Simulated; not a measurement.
**How methods differ on B2NH2OF (SMILES OB1NB1F)**

B2NH2OF has 7 atoms, charge 0, and is taken as a singlet. SMILES: `OB1NB1F`. The shape was relaxed beforehand at PBE0/def2-SVP. This is one conformer, not always the lowest.

```xyz
7

O    -1.2817    0.1744    1.3139
B    -0.3832    0.1472    0.3120
N     0.6330   -0.7687   -0.0949
B     0.5859    0.3437   -0.9550
F     1.2521    0.7247   -2.0292
H    -1.8280    0.9660    1.2877
H     1.0831   -1.6553    0.1200
```

Each level gives the dissociation energy of the H6–O1 bond into doublet H and doublet B2NHOF (shapes relaxed at PBE0/def2-SVP, no zero-point term) (eV). The values are calculated.

```
             level                    kind  program  value (eV)  CPU time (all runs)
       HF/def2-SVP            Hartree–Fock  unnamed        2.18                1.4 s
    SVWN5/def2-SVP                     LDA  unnamed        3.97                  2 s
     BLYP/def2-SVP                     GGA  unnamed        3.11                3.7 s
   r2SCAN/def2-SVP                meta-GGA  unnamed        3.23                8.2 s
    B3LYP/def2-SVP           global hybrid  unnamed        3.25                4.9 s
  PBE0-D4/def2-SVP           global hybrid  unnamed        3.37                4.9 s
CAM-B3LYP/def2-SVP  range-separated hybrid  unnamed        3.32                5.1 s
   B2PLYP/def2-SVP           double hybrid  unnamed        3.15                6.6 s
  RPA@PBE/def2-SVP                     RPA  unnamed        3.06                6.5 s
```

The values span 2.18 to 3.97 eV. Hartree–Fock misses the correlation of the electron pair that is broken and comes out low. Measured bond enthalpies also hold zero-point and thermal terms, a few tenths of an eV less. CPU times are rough (shared hosts).

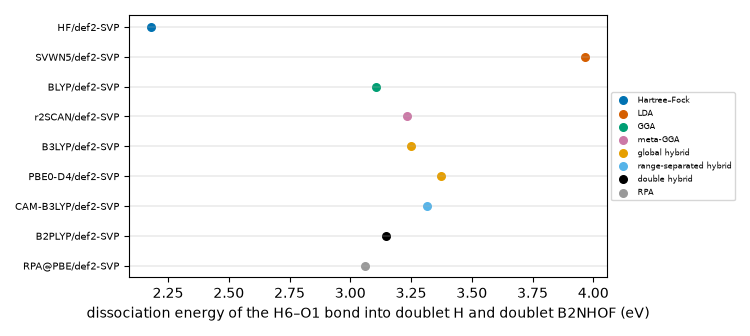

The values of the table, level by level.

Time and hardware: 27 timed runs behind this needed 0.04 to 4.8 s of wall time each (median 1.4 s), on one thread of Arm Neoverse V1. Launch command of the longest: `dft run molecule.yaml --threads 1 --pin off --max-ram 3480MiB --events-out events.jsonl --progress --plain --runs-dir runs`. The machines were shared with other jobs. The program was a development build.
